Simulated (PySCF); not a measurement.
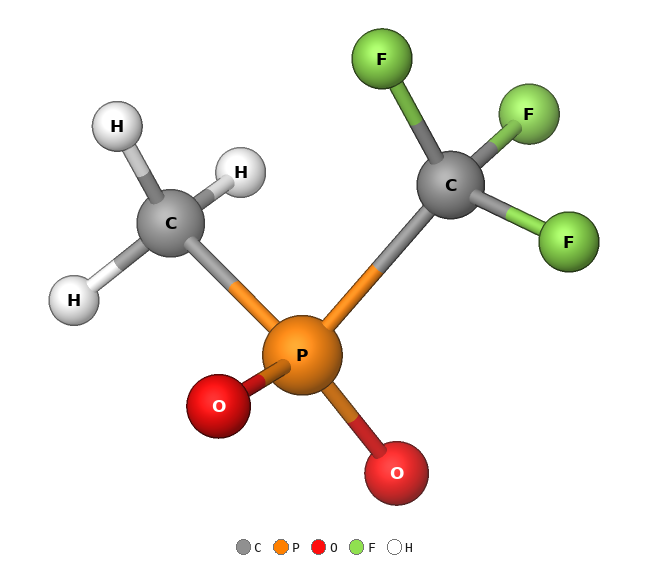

Charge −1, singlet. Computed geometry: GFN2-xTB optimisation. No frequency run is at hand to confirm it as a minimum. Properties computed with CAM-B3LYP/def2-SVPD, gas phase (PySCF 2.14.0).

> Estimate the HOMO energy (Kohn–Sham orbital).

−4.50 eV.

> Give the mean static polarisability at this level.

63.2 bohr³.

The geometry is semi-empirical. Around P such bond lengths and angles can be off by a tenth of an ångström or more and by several degrees, and values that hang on the shape move with them.

The TDDFT CAM-B3LYP/def2-SVPD run behind this (11 atoms in its input) took 2.4 min of wall time on one thread (processor not recorded).
